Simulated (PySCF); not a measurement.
```xyz
18

C    -1.2139   -1.3103    0.9322
C    -0.6954    0.1029    0.6926
C    -1.4902    0.7717   -0.4244
Si    1.1792    0.0516    0.2560
P     1.3291   -1.2947   -1.5474
P     2.0747    2.0625   -0.2383
H    -2.2781   -1.2966    1.1624
H    -0.6894   -1.7834    1.7593
H    -1.0676   -1.9174    0.0385
H    -0.8305    0.6832    1.6107
H    -1.3545    0.2287   -1.3599
H    -2.5535    0.7811   -0.1884
H    -1.1666    1.8011   -0.5728
H     1.9306   -0.4252    1.4344
H     2.6628   -1.0169   -1.7874
H     1.6328   -2.4299   -0.8192
H     1.3853    2.2094   -1.4282
H     1.1362    2.7885    0.4683
```

Geometry: GFN2-xTB.

All numbers below come from PBE0/def2-SVPD, SCF density, gas phase (PySCF).

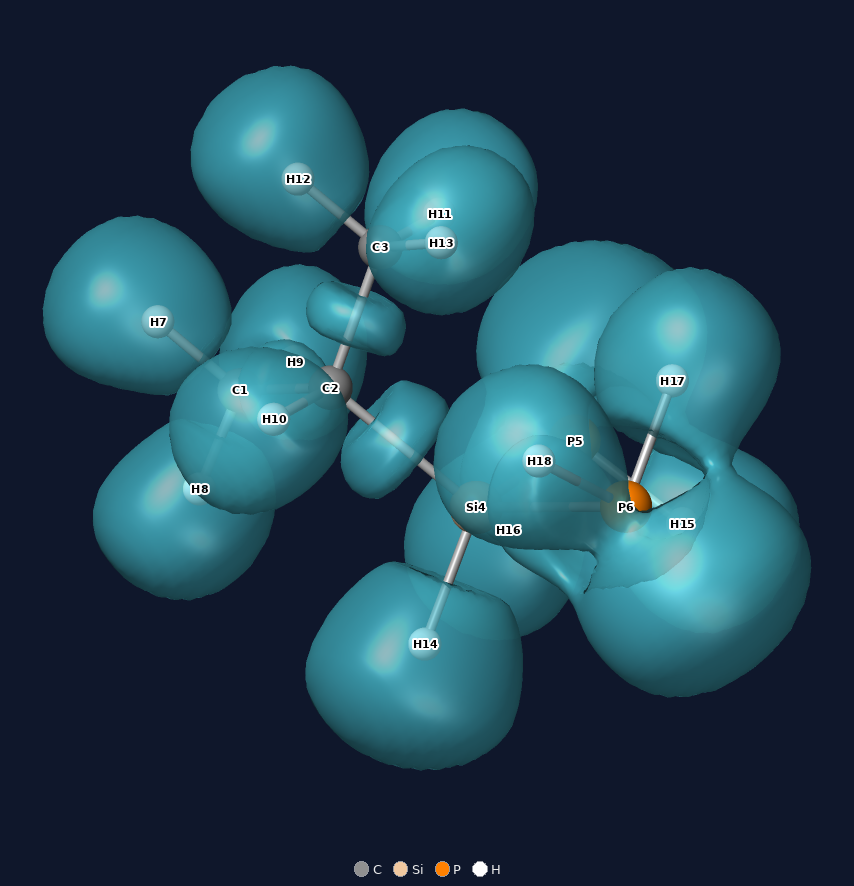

C3H12P2Si (SMILES CC(C)[SiH](P)P). Isosurface of the electron localisation function at 0.75 (cyan), seen at an oblique angle. Only the valence region is drawn (cores and ρ < 0.01 e/Å³ removed).

What do the ELF domains correspond to?

Answer. The surface consists of two regions between bonded C–C atoms (shared pairs), one region between bonded C–Si atoms (shared pairs), eight regions around hydrogen nuclei and two joined regions spread over several atoms (H, P), in which their bonds and any lone pairs are merged.

Values along some short contacts:
C–C (1.52 Å): the ELF peaks at about 0.95 between the atoms: localised, covalent bonding. C–Si (1.93 Å): the ELF peaks at about 0.95 between the atoms (a covalent bond).

The TDDFT PBE0/def2-SVPD run behind this (18 atoms in its input) needed 2.1 min of wall time on one thread (processor not recorded).
